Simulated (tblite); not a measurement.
# Geometry relaxation, with input and output: C5H11AlO3 (part 1 of 3)

- system: C5H11AlO3
- method: GFN2-xTB geometry optimisation, gas phase (tblite 0.8.0)

It belongs to a series of runs on one base structure; here: constitutional isomer.

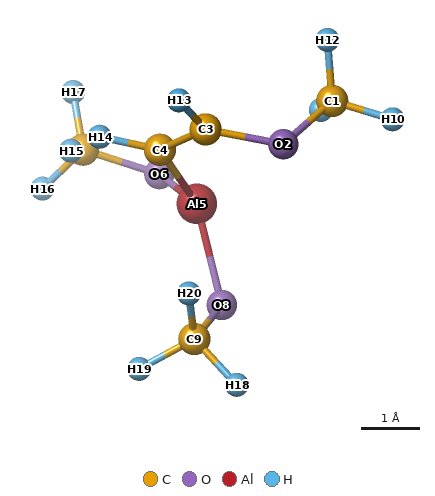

Fig. 1: The starting structure (ball-and-stick view, seen at a tilt; atoms are numbered from 1 in the order of the input). Sticks mark near contacts. Bond lengths as drawn: Al–C 1.95 Å, Al–O 1.83 to 1.86 Å, C–C 1.34 Å, C–H 1.08 to 1.13 Å and C–O 1.37 to 1.40 Å.

## Input
```
{"job": {"kind": "relax", "xc": "GFN2-xTB", "basis": "xTB"}, "charge": 0, "multiplicity": 1}
C      2.787800    -0.974800    -0.185500
O      1.862700    -1.235800     0.826400
C      1.208800    -0.187700     1.443000
C      0.221600     0.499600     0.847100
Al    -0.428300     0.096700    -0.948500
O     -0.810200     1.517200    -2.088100
C     -1.293200     2.603900    -1.342500
O     -1.449000    -1.397400    -1.196700
C     -1.945400    -1.928400    -0.031200
H      3.232700    -1.915100    -0.569000
H      2.304600    -0.510500    -1.101400
H      3.592400    -0.329100     0.199000
H      1.479000     0.112100     2.449900
H     -0.253000     1.306400     1.382100
H     -1.203900     2.300400    -0.282200
H     -2.349300     2.807900    -1.528500
H     -0.739700     3.543800    -1.538400
H     -2.016500    -3.049800    -0.167200
H     -2.965500    -1.595900     0.224200
H     -1.240700    -1.653100     0.785200
```

The first line tells a small driver script what to run in tblite; the rest is the geometry in Å.

Launch command:
```bash
OMP_NUM_THREADS=1 python <driver script> task.json out
```

## The program's output
```
step      E/eV     max force
  0    -804.58960    3.244
  1    -804.95569    2.135
  2    -805.19619    1.364
  3    -805.27415    0.755
  4    -805.34435    0.541
  5    -805.38314    0.719
  6    -805.42424    0.464
  7    -805.43941    0.311
  8    -805.45166    0.255
  9    -805.46554    0.376
 10    -805.48336    0.404
 11    -805.50575    0.339
 12    -805.53659    0.453
 13    -805.58159    0.552
 14    -805.64960    0.547
 15    -805.71206    0.725
 16    -805.75507    0.448
 17    -805.78968    0.461
 18    -805.82990    0.525
 19    -805.86095    0.631
 20    -805.89654    0.601
 21    -805.93143    0.530
 22    -805.97252    0.476
 23    -806.01048    0.555
 24    -806.05328    0.526
 25    -806.08583    0.559
 26    -806.12374    0.462
 27    -806.15676    0.398
 28    -806.20033    0.347
 29    -806.22892    0.330
 30    -806.26156    0.432
 31    -806.28845    0.396
 32    -806.31484    0.380
 33    -806.33607    0.369
 34    -806.35097    0.398
 35    -806.36743    0.335
 36    -806.38283    0.267
 37    -806.39824    0.262
 38    -806.40953    0.230
 39    -806.42048    0.248
 40    -806.42977    0.250
 41    -806.44101    0.222
 42    -806.45333    0.231
 43    -806.46622    0.258
 44    -806.48083    0.303
 45    -806.49579    0.476
 46    -806.51929    0.375
 47    -806.54282    0.321
 48    -806.56007    0.267
 49    -806.56574    0.265
 50    -806.57545    0.286
 51    -806.58278    0.184
 52    -806.59247    0.213
 53    -806.59898    0.206
 54    -806.60747    0.205
 55    -806.61409    0.159
 56    -806.61777    0.133
 57    -806.61969    0.268
 58    -806.62322    0.142
 59    -806.62596    0.079
 60    -806.62820    0.091
 61    -806.63083    0.109
 62    -806.63377    0.127
 63    -806.63659    0.128
 64    -806.63915    0.154
 65    -806.64123    0.143
 66    -806.64301    0.085
 67    -806.64464    0.101
 68    -806.64600    0.079
 69    -806.64703    0.097
 70    -806.64796    0.093
 71    -806.64895    0.065
 72    -806.64998    0.073
 73    -806.65099    0.079
 74    -806.65213    0.083
 75    -806.65359    0.099
 76    -806.65526    0.114
 77    -806.65706    0.117
 78    -806.65903    0.098
 79    -806.66066    0.086
 80    -806.66203    0.072
 81    -806.66363    0.064
 82    -806.66509    0.064
 83    -806.66610    0.075
 84    -806.66696    0.079
 85    -806.66800    0.065
 86    -806.66926    0.084
 87    -806.67098    0.085
 88    -806.67313    0.074
 89    -806.67517    0.079
 90    -806.67661    0.105
 91    -806.67827    0.109
 92    -806.67967    0.092
 93    -806.68090    0.093
 94    -806.68241    0.089
 95    -806.68486    0.101
 96    -806.68632    0.106
 97    -806.68918    0.112
 98    -806.69200    0.136
 99    -806.69635    0.137
100    -806.69759    0.363
101    -806.70320    0.191
102    -806.70589    0.110
103    -806.70776    0.137
104    -806.70872    0.131
105    -806.71059    0.096
106    -806.71290    0.154
107    -806.71573    0.100
108    -806.71793    0.199
109    -806.72030    0.165
110    -806.72317    0.190
111    -806.72822    0.202
112    -806.73137    0.166
113    -806.73484    0.248
114    -806.73834    0.126
115    -806.74101    0.142
116    -806.74250    0.234
117    -806.74418    0.083
118    -806.74536    0.106
119    -806.74642    0.063
120    -806.74675    0.045
121    -806.74715    0.046
122    -806.74752    0.059
123    -806.74791    0.046
124    -806.74827    0.043
125    -806.74854    0.037
126    -806.74877    0.036
127    -806.74899    0.030
128    -806.74930    0.044
129    -806.74951    0.035
130    -806.74968    0.031
131    -806.74982    0.028
132    -806.74998    0.023
133    -806.75010    0.018
134    -806.75018    0.021
135    -806.75023    0.017
136    -806.75027    0.014
137    -806.75032    0.015
138    -806.75038    0.023
139    -806.75045    0.031
140    -806.75054    0.030
141    -806.75064    0.020
142    -806.75076    0.022
143    -806.75090    0.029
144    -806.75106    0.042
145    -806.75126    0.045
146    -806.75149    0.036
147    -806.75171    0.038
148    -806.75189    0.030
149    -806.75201    0.022
150    -806.75209    0.022
151    -806.75214    0.013
152    -806.75217    0.025
153    -806.75220    0.019
154    -806.75225    0.019
155    -806.75229    0.019
156    -806.75237    0.019
157    -806.75247    0.022
158    -806.75259    0.020
159    -806.75268    0.018
160    -806.75275    0.015
161    -806.75279    0.013
162    -806.75282    0.012
163    -806.75285    0.010
164    -806.75288    0.010
165    -806.75291    0.012
166    -806.75295    0.017
167    -806.75301    0.022
168    -806.75312    0.031
169    -806.75328    0.036
170    -806.75344    0.027
171    -806.75355    0.020
172    -806.75360    0.013
173    -806.75363    0.010
174    -806.75365    0.009
```

## Trajectory as extended XYZ (Å, eV, eV/Å), 24 of the 175 frames kept, from step=0 to step=174
```
20
Properties=species:S:1:pos:R:3:forces:R:3 step=0 energy=-804.58960
C     2.7878   -0.9748   -0.1855    0.1020   0.3670  -1.0060
O     1.8627   -1.2358    0.8264   -0.2600  -0.4170   0.6810
C     1.2088   -0.1877    1.4430   -0.6390   0.8600  -0.8220
C     0.2216    0.4996    0.8471    0.7150  -0.4490   0.1060
Al   -0.4283    0.0967   -0.9485   -2.0130  -0.0870  -2.5430
O    -0.8102    1.5172   -2.0881    0.6780  -1.6130   1.0310
C    -1.2932    2.6039   -1.3425    0.0950   0.1180   0.6930
O    -1.4490   -1.3974   -1.1967    1.3310   2.3380  -0.6280
C    -1.9454   -1.9284   -0.0312   -0.0240  -1.5090   0.9210
H     3.2327   -1.9151   -0.5690   -0.3770   0.2750   0.6210
H     2.3046   -0.5105   -1.1014    0.2160   0.0220   0.6910
H     3.5924   -0.3291    0.1990   -0.0960  -0.0190  -0.2520
H     1.4790    0.1121    2.4499    0.5110  -0.5370   0.1760
H    -0.2530    1.3064    1.3821    0.1340   0.0440   0.3890
H    -1.2039    2.3004   -0.2822   -0.1700   0.9110  -0.1210
H    -2.3493    2.8079   -1.5285   -0.0630  -0.1760  -0.2620
H    -0.7397    3.5438   -1.5384    0.0060  -0.5480   0.0440
H    -2.0165   -3.0498   -0.1672    0.2680   0.8440   0.3510
H    -2.9655   -1.5959    0.2242    0.2980   0.2070  -0.1620
H    -1.2407   -1.6531    0.7852   -0.7110  -0.6290   0.0920
20
Properties=species:S:1:pos:R:3:forces:R:3 step=8 energy=-805.45166
C     2.7710   -0.9544   -0.1899    0.0170  -0.0280   0.0270
O     1.8742   -1.2392    0.8546    0.0760  -0.1270  -0.1030
C     1.1966   -0.1674    1.3826    0.0340  -0.1060   0.0480
C     0.2333    0.5039    0.7667    0.1410  -0.0340   0.0890
Al   -0.5306    0.1157   -1.0414    0.0250  -0.0040  -0.0120
O    -0.7811    1.4768   -1.9957    0.0070  -0.0390   0.2520
C    -1.2955    2.6045   -1.3069    0.0290   0.0390  -0.1760
O    -1.4223   -1.2962   -1.1541    0.0920  -0.0330   0.2330
C    -1.9296   -1.9624   -0.0130   -0.0190   0.0620  -0.0900
H     3.1802   -1.9158   -0.4919    0.0120   0.0000  -0.1080
H     2.2767   -0.4703   -1.0447   -0.0940  -0.0060  -0.0440
H     3.5862   -0.3082    0.1602   -0.0130   0.0140  -0.0030
H     1.5212    0.0308    2.4017   -0.0740   0.1020   0.1510
H    -0.2063    1.2754    1.3867   -0.0340   0.1520  -0.0190
H    -1.2463    2.4686   -0.2231   -0.0820   0.1360  -0.0920
H    -2.3370    2.7520   -1.5946    0.0150   0.0960  -0.0310
H    -0.6991    3.4738   -1.5741   -0.0120   0.1590  -0.0840
H    -1.9587   -3.0338   -0.1922   -0.0320  -0.1290  -0.1120
H    -2.9319   -1.5787    0.1847   -0.0580  -0.1770   0.0620
H    -1.3060   -1.7643    0.8619   -0.0310  -0.0780   0.0130
20
Properties=species:S:1:pos:R:3:forces:R:3 step=15 energy=-805.71206
C     2.7136   -0.9695   -0.2163    0.0610   0.0560  -0.1870
O     1.9342   -1.3217    0.9027    0.1600   0.2300   0.1700
C     1.2491   -0.2583    1.4755    0.1980   0.1960  -0.0590
C     0.4294    0.5172    0.7885    0.3150   0.0550   0.4910
Al   -0.4083    0.1026   -0.9074   -0.1620   0.2930  -0.2540
O    -0.7542    1.5487   -1.6148   -0.2890   0.6570  -0.1020
C    -1.3075    2.8266   -1.4167   -0.1130   0.0810   0.2110
O    -1.3083   -1.2652   -0.8158   -0.3300  -0.1990  -0.1230
C    -1.9599   -2.1699    0.0201    0.0030  -0.3260   0.2330
H     3.1589   -1.8837   -0.6356   -0.2830   0.2270   0.2140
H     2.1037   -0.4589   -0.9991    0.0940  -0.2510   0.1090
H     3.5259   -0.2780    0.0720   -0.1590  -0.1560  -0.0060
H     1.4954   -0.0496    2.5183    0.1440  -0.3570  -0.0360
H    -0.0376    1.3524    1.2853    0.0870   0.0190   0.2860
H    -1.4399    3.0446   -0.3363    0.2150  -0.1610  -0.4720
H    -2.2995    2.8802   -1.8644   -0.0510  -0.0230  -0.1630
H    -0.6775    3.6098   -1.8536    0.0430  -0.2080  -0.0090
H    -1.9299   -3.1673   -0.4334    0.0810   0.0270   0.2100
H    -3.0017   -1.8975    0.1961   -0.1220   0.1570  -0.3020
H    -1.4910   -2.1517    1.0124    0.1080  -0.3170  -0.2090
20
Properties=species:S:1:pos:R:3:forces:R:3 step=23 energy=-806.01048
C     2.6852   -0.9741   -0.2435   -0.0980  -0.0170  -0.0580
O     2.0693   -1.2998    0.9795   -0.0750   0.1850   0.0070
C     1.3656   -0.2638    1.5530   -0.0270  -0.0570   0.0370
C     0.5931    0.5872    0.8854   -0.1280  -0.1300   0.1930
Al   -0.5151    0.2088   -0.7259    0.0890   0.1850   0.2160
O    -0.8534    1.6877   -1.4043   -0.1530   0.0130  -0.1360
C    -1.3473    2.9928   -1.5549   -0.0970   0.0630   0.2680
O    -1.2976   -1.2586   -0.5934    0.0230   0.1290  -0.0380
C    -1.9821   -2.3240    0.0098    0.1030  -0.1780   0.1780
H     3.0678   -1.9084   -0.6639    0.0870   0.2010   0.1230
H     1.9633   -0.5352   -0.9717    0.2620  -0.1220   0.2290
H     3.4967   -0.2499   -0.0239   -0.2280  -0.2950  -0.4110
H     1.5631   -0.2351    2.6307   -0.0130   0.1590  -0.2260
H     0.1390    1.4031    1.4341    0.1110  -0.1200   0.2500
H    -1.5230    3.4029   -0.5498    0.0150   0.0380  -0.2010
H    -2.3089    2.9936   -2.0834    0.2210  -0.0320  -0.0650
H    -0.6328    3.6586   -2.0666   -0.1240  -0.4140   0.0060
H    -1.8714   -3.2686   -0.5294    0.0680   0.1620  -0.4030
H    -3.0472   -2.0875    0.0880    0.0930  -0.0180   0.0430
H    -1.5697   -2.5192    1.0077   -0.1260   0.2480  -0.0130
20
Properties=species:S:1:pos:R:3:forces:R:3 step=30 energy=-806.26156
C     2.6485   -1.0217   -0.2708    0.0790   0.0110  -0.1370
O     2.1810   -1.2638    1.0344   -0.1690   0.3870  -0.0930
C     1.4371   -0.2747    1.6160   -0.0080   0.1830   0.1830
C     0.6025    0.6180    1.0773   -0.0930  -0.0810  -0.0490
Al   -0.6322    0.3468   -0.4751    0.3110  -0.0640   0.1390
O    -1.0515    1.7189   -1.3079   -0.0740  -0.0670   0.1540
C    -1.3982    3.0341   -1.6434    0.0670  -0.0880   0.0270
O    -1.2974   -1.1837   -0.4470   -0.1020   0.2000   0.0460
C    -1.9491   -2.3640   -0.0456    0.0300   0.1880   0.0520
H     3.0574   -1.9629   -0.6320   -0.1680  -0.1000  -0.0760
H     1.8727   -0.6423   -0.9540   -0.0890  -0.2050   0.1060
H     3.4712   -0.2911   -0.2714   -0.1270   0.0560   0.1770
H     1.6350   -0.2416    2.6877    0.2600  -0.0670  -0.0170
H     0.2695    1.3810    1.7880   -0.0690  -0.3150  -0.1700
H    -1.5667    3.6133   -0.7312   -0.0400  -0.0080  -0.0760
H    -2.3012    3.0530   -2.2552   -0.0810  -0.0630   0.0040
H    -0.5905    3.5035   -2.2064    0.0990  -0.0130  -0.0450
H    -1.7511   -3.1756   -0.7559    0.1120   0.1100   0.1430
H    -3.0302   -2.2056    0.0048    0.0130   0.0500  -0.0910
H    -1.6120   -2.6307    0.9654    0.0500  -0.1150  -0.2780
20
Properties=species:S:1:pos:R:3:forces:R:3 step=38 energy=-806.40953
C     2.5919   -1.0475   -0.2962   -0.0210  -0.0380  -0.0550
O     2.2607   -1.1925    1.0591   -0.0700   0.1220  -0.0040
C     1.5270   -0.2343    1.6859    0.0180   0.0270   0.1720
C     0.6067    0.6155    1.2330   -0.0540   0.0300  -0.1090
Al   -0.6135    0.4340   -0.3144   -0.1310  -0.1060   0.0190
O    -1.1936    1.7135   -1.1933    0.1480   0.1140   0.0830
C    -1.4173    3.0002   -1.6929   -0.0050   0.0430  -0.0020
O    -1.3527   -1.0489   -0.3459    0.0410  -0.1340   0.0280
C    -1.9156   -2.3089   -0.1104    0.0330   0.0350   0.0450
H     2.9721   -2.0176   -0.6064    0.0360  -0.0810  -0.0800
H     1.7464   -0.7769   -0.9457   -0.1100   0.0640   0.1620
H     3.3905   -0.3014   -0.4015   -0.1280   0.0430  -0.0740
H     1.8201   -0.2291    2.7326    0.0670   0.0140   0.1100
H     0.2158    1.2863    1.9973    0.0910  -0.0960  -0.0730
H    -1.5857    3.7118   -0.8779    0.0690  -0.0910  -0.0140
H    -2.2918    3.0233   -2.3439   -0.1490  -0.1730  -0.0250
H    -0.5612    3.3298   -2.2808    0.1340   0.0590   0.0020
H    -1.6081   -3.0186   -0.8870   -0.0300   0.0990   0.0350
H    -3.0077   -2.2347   -0.0996    0.0590  -0.0100  -0.0610
H    -1.5890   -2.6933    0.8655    0.0000   0.0780  -0.1570
```

Run time: the GFN2-xTB geometry optimisation behind this (20 atoms in its input) took 2.3 s (wall time) on one thread of Intel Xeon at 2.7 GHz, with a peak memory of 0.18 GiB. The host was shared with other jobs, which can slow a run.
